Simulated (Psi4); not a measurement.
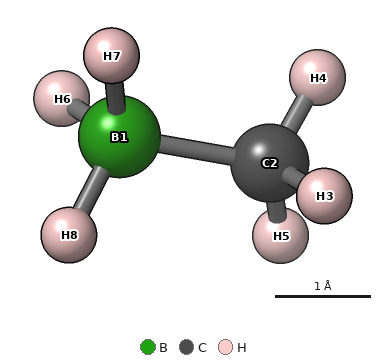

*The structure (ball-and-stick view, seen at a tilt; atoms are numbered from 1 in the order of the input).*

Bond lengths as drawn: B–C 1.65 Å, B–H 1.23 Å and C–H 1.10 Å.

Polarizability calculation, with input and output: CH₆B (charge −1)

- system: CH₆B, charge −1
- method: PBE/cc-pVTZ-F12, RKS (Psi4 1.11)

The geometry comes from this level: GFN2-xTB.

The input (ch6b.inp)
```
memory 1.6 GB

molecule {
  -1 1
  B     -0.002120     0.003030    -0.820260
  C      0.002160    -0.002850     0.828840
  H     -1.010180     0.041900     1.245300
  H      0.550190     0.849940     1.244930
  H      0.469650    -0.905360     1.238890
  H      1.151450    -0.035240    -1.249110
  H     -0.546150     1.024230    -1.240270
  H     -0.615010    -0.975650    -1.248310
  units angstrom
  symmetry c1
}

set {
  puream               true
  scf_type             df
  dft_radial_points    99
  dft_spherical_points 590
}

energy_value, wavefunction = properties("pbe/cc-pVTZ-F12", properties=['dipole_polarizabilities'], return_wfn=True)
print_variables()
```

Launch command:
```bash
psi4 -n 1 ch6b.inp ch6b.out
```

What the program printed
```
Psi4 1.11 release

   => Loading Basis Set <=

    Name: CC-PVTZ-F12
    Role: ORBITAL
    Keyword: BASIS

         ---------------------------------------------------------
                                   SCF
                              RKS Reference
                        1 Threads,   1525 MiB Core
         ---------------------------------------------------------

  ==> Geometry <==

    Molecular point group: c1
    Full point group: C1

    Geometry (in Angstrom), charge = -1, multiplicity = 1:

       Center              X                  Y                   Z               Mass
    ------------   -----------------  -----------------  -----------------  -----------------
         B           -0.002207068390     0.003065214905    -0.851473592654    11.009305360000
         C            0.002072931610    -0.002814785095     0.797626407346    12.000000000000
         H           -1.010267068390     0.041935214905     1.214086407346     1.007825032230
         H            0.550102931610     0.849975214905     1.213716407346     1.007825032230
         H            0.469562931610    -0.905324785095     1.207676407346     1.007825032230
         H            1.151362931610    -0.035204785095    -1.280323592654     1.007825032230
         H           -0.546237068390     1.024265214905    -1.271483592654     1.007825032230
         H           -0.615097068390    -0.975614785095    -1.279523592654     1.007825032230

  Running in c1 symmetry.

  Rotational constants: A =      2.35854  B =      0.59022  C =      0.59021 [cm^-1]
  Rotational constants: A =  70707.14800  B =  17694.29943  C =  17694.00695 [MHz]
  Nuclear repulsion =   35.575081270040862

  Charge       = -1
  Multiplicity = 1
  Electrons    = 18
  Nalpha       = 9
  Nbeta        = 9

  ==> Algorithm <==

  SCF Algorithm Type is DF.
  DIIS enabled.
  MOM disabled.
  Fractional occupation disabled.
  Guess Type is SAD.
  Energy threshold   = 1.00e-06
  Density threshold  = 1.00e-06
  Integral threshold = 1.00e-12

  ==> Primary Basis <==

  Basis Set: CC-PVTZ-F12
    Blend: CC-PVTZ-F12
    Number of shells: 82
    Number of basis functions: 214
    Number of Cartesian functions: 238
    Spherical Harmonics?: true
    Max angular momentum: 3

  ==> DFT Potential <==

   => LibXC <=

    Version 7.1.2

   => Composite Functional: PBE <=

    PBE GGA Exchange-Correlation Functional

    Deriv               =              1
    GGA                 =           TRUE
    Meta                =          FALSE

    Exchange Hybrid     =          FALSE
    MP2 Hybrid          =          FALSE

   => Exchange Functionals <=

    1.0000     XC_GGA_X_PBE

   => Correlation Functionals <=

    1.0000     XC_GGA_C_PBE

   => LibXC Density Thresholds  <==

    XC_GGA_C_PBE:  1.00E-12
    XC_GGA_X_PBE:  1.00E-15

   => Molecular Quadrature <=

    Radial Scheme          =       TREUTLER
    Pruning Scheme         =           NONE
    Nuclear Scheme         =       TREUTLER

    Blocking Scheme        =         OCTREE
    BS radius alpha        =              1
    Pruning alpha          =              1
    Radial Points          =             99
    Spherical Points       =            590
    Total Points           =         447463
    Total Blocks           =           3187
    Max Points             =            256
    Max Functions          =            214
    Weights Tolerance      =       1.00E-15

   => Loading Basis Set <=

    Name: (CC-PVTZ-F12 AUX)
    Role: JKFIT
    Keyword: DF_BASIS_SCF

  ==> Integral Setup <==

  DFHelper Memory: AOs need 0.190 GiB; user supplied 0.190 GiB.
  SCF_SUBTYPE=INCORE selected. In-core MEM_DF algorithm will be used.
  Using in-core AOs.

  ==> MemDFJK: Density-Fitted J/K Matrices <==

    J tasked:                   Yes
    K tasked:                    No
    wK tasked:                   No
    Memory [MiB]:               194
    Algorithm:                 Core
    Schwarz Cutoff:           1E-12
    Mask sparsity (%):       0.2577
    Fitting Condition:        1E-10

   => Auxiliary Basis Set <=

  Basis Set: (CC-PVTZ-F12 AUX)
    Blend: CC-PVQZ-JKFIT
    Number of shells: 134
    Number of basis functions: 518
    Number of Cartesian functions: 680
    Spherical Harmonics?: true
    Max angular momentum: 5

  Cached 33.4% of DFT collocation blocks in 0.819 [GiB].

  Minimum eigenvalue in the overlap matrix is 6.8723093506E-05.
  Reciprocal condition number of the overlap matrix is 6.3154836994E-06.
    Using symmetric orthogonalization.

  ==> Pre-Iterations <==

  SCF Guess: Superposition of Atomic Densities via on-the-fly atomic UHF (no occupation information).

   -------------------------
    Irrep   Nso     Nmo
   -------------------------
     A        214     214
   -------------------------
    Total     214     214
   -------------------------

  ==> Iterations <==

                           Total Energy        Delta E     RMS |[F,P]|

   @DF-RKS iter SAD:   -65.74571314378613   -6.57457e+01   0.00000e+00
   @DF-RKS iter   1:   -65.75702847152782   -1.13153e-02   5.19116e-03 ADIIS/DIIS
   @DF-RKS iter   2:   -60.66283656734986    5.09419e+00   9.88704e-03 ADIIS/DIIS
   @DF-RKS iter   3:   -66.43495299734768   -5.77212e+00   1.10416e-03 ADIIS/DIIS
   @DF-RKS iter   4:   -66.47349765844515   -3.85447e-02   7.52554e-04 ADIIS/DIIS
   @DF-RKS iter   5:   -66.48620042921989   -1.27028e-02   2.99461e-04 ADIIS/DIIS
   @DF-RKS iter   6:   -66.48863788017745   -2.43745e-03   2.19002e-05 DIIS
   @DF-RKS iter   7:   -66.48865161507408   -1.37349e-05   5.32694e-06 DIIS
   @DF-RKS iter   8:   -66.48865237195577   -7.56882e-07   5.24395e-07 DIIS
  Energy and wave function converged.

  ==> Post-Iterations <==

   Electrons on quadrature grid:
      Ntotal   =   17.9999972070 ; deviation = -2.793e-06

    Orbital Energies [Eh]
    ---------------------

    Doubly Occupied:

       1A     -9.645984     2A     -6.203996     3A     -0.406547
       4A     -0.198514     5A     -0.143487     6A     -0.143397
       7A     -0.035349     8A     -0.020730     9A     -0.020674

    Virtual:

      10A      0.110743    11A      0.126406    12A      0.126407
      13A      0.131383    14A      0.171414    15A      0.175300
      16A      0.175306    17A      0.212468    18A      0.262730
      19A      0.262751    20A      0.296107    21A      0.296155
      22A      0.302754    23A      0.324256    24A      0.324865
      25A      0.324916    26A      0.370301    27A      0.393197
      28A      0.423903    29A      0.423940    30A      0.458853
      31A      0.476557    32A      0.476595    33A      0.486865
      34A      0.486918    35A      0.508691    36A      0.522201
      37A      0.522242    38A      0.583713    39A      0.610370
      40A      0.623779    41A      0.645673    42A      0.645762
      43A      0.684349    44A      0.687355    45A      0.687407
      46A      0.689328    47A      0.797338    48A      0.812669
      49A      0.816263    50A      0.816412    51A      0.853356
      52A      0.853431    53A      0.886053    54A      0.886115
      55A      0.904286    56A      0.943048    57A      0.943089
      58A      0.980324    59A      0.999135    60A      0.999217
      61A      1.028740    62A      1.028770    63A      1.065803
      64A      1.111969    65A      1.119238    66A      1.119289
      67A      1.162008    68A      1.232984    69A      1.233107
      70A      1.247532    71A      1.271925    72A      1.360278
      73A      1.360413    74A      1.470359    75A      1.470487
      76A      1.493535    77A      1.523309    78A      1.523629
      79A      1.532962    80A      1.548210    81A      1.645564
      82A      1.662478    83A      1.662537    84A      1.665894
      85A      1.686110    86A      1.686150    87A      1.746891
      88A      1.753536    89A      1.753593    90A      1.835304
      91A      1.835400    92A      1.849730    93A      1.858978
      94A      1.859046    95A      1.881947    96A      1.884886
      97A      1.884928    98A      1.908547    99A      1.928718
     100A      1.928790   101A      2.021092   102A      2.040929
     103A      2.041149   104A      2.113442   105A      2.120782
     106A      2.120966   107A      2.144724   108A      2.148309
     109A      2.148498   110A      2.186459   111A      2.186632
     112A      2.238069   113A      2.287045   114A      2.287172
     115A      2.311141   116A      2.318567   117A      2.318615
     118A      2.410261   119A      2.444842   120A      2.450708
     121A      2.450935   122A      2.455238   123A      2.481104
     124A      2.481459   125A      2.542605   126A      2.561636
     127A      2.561816   128A      2.587012   129A      2.587150
     130A      2.640151   131A      2.734002   132A      2.800636
     133A      2.800850   134A      2.810078   135A      2.837977
     136A      2.875024   137A      2.875180   138A      2.968095
     139A      2.968341   140A      2.979501   141A      3.058778
     142A      3.059131   143A      3.152860   144A      3.204550
     145A      3.204835   146A      3.216831   147A      3.372501
     148A      3.479347   149A      3.479420   150A      3.497039
     151A      3.735810   152A      3.735889   153A      3.891399
     154A      3.891415   155A      3.945059   156A      4.258409
     157A      4.297102   158A      4.298786   159A      4.299191
     160A      4.651951   161A      4.711528   162A      4.711992
     163A      4.724853   164A      4.828826   165A      4.857245
     166A      4.857268   167A      4.915260   168A      4.915621
     169A      5.385022   170A      5.411441   171A      5.411714
     172A      5.536603   173A      5.575929   174A      5.576128
     175A      5.645945   176A      5.760532   177A      5.760616
     178A      5.774659   179A      5.788594   180A      5.788748
     181A      5.914485   182A      5.914727   183A      5.946480
     184A      5.946648   185A      6.001204   186A      6.001494
     187A      6.015245   188A      6.113604   189A      6.281291
     190A      6.281602   191A      6.530979   192A      6.549731
     193A      6.751584   194A      6.886948   195A      6.887869
     196A      7.982770   197A      8.101560   198A      8.101687
     199A      8.463090   200A      8.463665   201A      8.494776
     202A      8.494830   203A      8.601903   204A      9.150685
     205A      9.211219   206A      9.211624   207A     13.727978
     208A     13.728504   209A     13.922417   210A     15.234000
     211A     20.736830   212A     20.767023   213A     20.767971
     214A     21.910945

    Final Occupation by Irrep:
              A
    DOCC [     9 ]
    NA   [     9 ]
    NB   [     9 ]

  @DF-RKS Final Energy:   -66.48865237195577

   => Energetics <=

    Nuclear Repulsion Energy =             35.5750812700408616
    One-Electron Energy =                -162.0561711384476951
    Two-Electron Energy =                  71.7779353867082364
    DFT Exchange-Correlation Energy =     -11.7854978902571741
    Empirical Dispersion Energy =           0.0000000000000000
    VV10 Nonlocal Energy =                  0.0000000000000000
    Total Energy =                        -66.4886523719557658

Computation Completed

Properties will be evaluated at   0.000000,   0.000000,   0.000000 [a0]

Properties computed using the PBE density matrix

 Multipole Moments:

 ------------------------------------------------------------------------------------
     Multipole            Electronic (a.u.)      Nuclear  (a.u.)        Total (a.u.)
 ------------------------------------------------------------------------------------

 L = 1.  Multiply by 2.5417464519 to convert [e a0] to [Debye]
 Dipole X            :          0.0016305            0.0015682            0.0031987
 Dipole Y            :         -0.0013002           -0.0028938           -0.0041941
 Dipole Z            :          0.6935484            0.6284075            1.3219559
 Magnitude           :                                                    1.3219664

 ------------------------------------------------------------------------------------

         ---------------------------------------------------------
                       CPSCF Linear Response Solver
         ---------------------------------------------------------

   ==> Requested Responses <==

    Dipole polarizabilities

   ==> Coupled-Perturbed RKS Solver <==

    Maxiter             =         100
    Convergence         =   1.000E-06
    Number of equations =           3
   -----------------------------------------------------
     Iter   Residual RMS      Max RMS  Remain  Time [s]
   -----------------------------------------------------
    Guess      2.687e+00    2.783e+00       3        10
        1      7.039e-01    7.517e-01       3        20
        2      2.053e-01    2.738e-01       3        30
        3      3.254e-02    6.267e-02       3        40
        4      4.969e-03    9.237e-03       3        50
        5      1.830e-03    3.357e-03       3        60
        6      4.252e-04    1.011e-03       3        70
        7      6.871e-05    9.954e-05       3        80
        8      1.293e-05    2.171e-05       3        90
        9      3.168e-06    7.420e-06       3        99
       10      3.010e-07    3.855e-07       0       109
   -----------------------------------------------------

    Solver has converged.

   ==> Response Properties <==

    => Dipole polarizabilities <=

              X          Y          Z
    ----- ---------- ---------- ----------
      X     51.03210    0.00506    0.02764
      Y      0.00506   51.03273   -0.03625
      Z      0.02764   -0.03625   61.74297

	total time  =        136 seconds =       2.27 minutes

  Variable Map:
  ----------------------------------------------------------------------------
  "CURRENT ENERGY"              =>     -66.488652371956
  "CURRENT REFERENCE ENERGY"    =>     -66.488652371956
  "DD SOLVATION ENERGY"         =>       0.000000000000
  "DFT FUNCTIONAL TOTAL ENERGY" =>     -66.488652371956
  "DFT TOTAL ENERGY"            =>     -66.488652371956
  "DFT VV10 ENERGY"             =>       0.000000000000
  "DFT XC ENERGY"               =>     -11.785497890257
  "DIPOLE POLARIZABILITY XX"    =>      51.032100180727
  "DIPOLE POLARIZABILITY XY"    =>       0.005055664038
  "DIPOLE POLARIZABILITY XZ"    =>       0.027635870227
  "DIPOLE POLARIZABILITY YX"    =>       0.005055672438
  "DIPOLE POLARIZABILITY YY"    =>      51.032730994059
  "DIPOLE POLARIZABILITY YZ"    =>      -0.036254583785
  "DIPOLE POLARIZABILITY ZX"    =>       0.027635631833
  "DIPOLE POLARIZABILITY ZY"    =>      -0.036254203769
  "DIPOLE POLARIZABILITY ZZ"    =>      61.742972572901
  "GRID ELECTRONS ALPHA"        =>       8.999998603511
  "GRID ELECTRONS BETA"         =>       8.999998603511
  "GRID ELECTRONS TOTAL"        =>      17.999997207023
  "NUCLEAR REPULSION ENERGY"    =>      35.575081270041
  "ONE-ELECTRON ENERGY"         =>    -162.056171138448
  "PCM POLARIZATION ENERGY"     =>       0.000000000000
  "PE ENERGY"                   =>       0.000000000000
  "SCF ITERATION ENERGY"        =>     -66.488652371956
  "SCF ITERATIONS"              =>       8.000000000000
  "SCF TOTAL ENERGY"            =>     -66.488652371956
  "TWO-ELECTRON ENERGY"         =>      71.777935386708
  "XC GRID RADIAL POINTS"       =>      99.000000000000
  "XC GRID SPHERICAL POINTS"    =>     590.000000000000
  "XC GRID TOTAL POINTS"        =>  447463.000000000000

  Array Variable Map:
  ----------------------------------------------------------------------------
  "PBE DIPOLE"                  =>       0.003198676297 ... 1.321955861727 1 by 3
  "SCF DIPOLE"                  =>       0.003198676297 ... 1.321955861727 1 by 3
  "SCF TOTAL ENERGIES"          =>     -65.745713143786 ... -66.488652371956 1 by 9

    Psi4 run time: 0:02:16.65
```

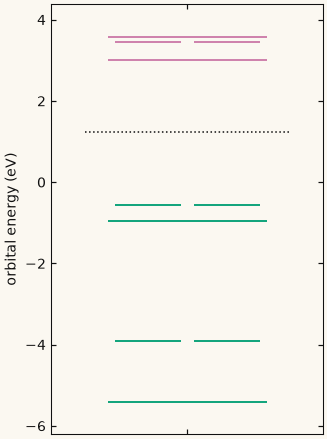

*Orbital energies near the frontier; the dotted line parts filled from empty levels, and levels within 0.02 eV of each other stand side by side.*

Highest filled −0.56 eV, lowest empty 3.01 eV, 3.57 eV apart.

Results in brief

```json
{"quantity": "outcome", "value": "converged"}
{"quantity": "total energy", "value": "−66.488652 hartree"}
{"quantity": "basis functions", "value": "214"}
{"quantity": "HOMO", "value": "−0.56 eV"}
{"quantity": "LUMO", "value": "3.01 eV"}
{"quantity": "hardware", "value": "1 thread of AMD EPYC (Zen 4), 16 GiB of memory available, shared host"}
{"quantity": "wall time", "value": "2.3 min"}
{"quantity": "peak memory", "value": "1.3 GiB"}
```
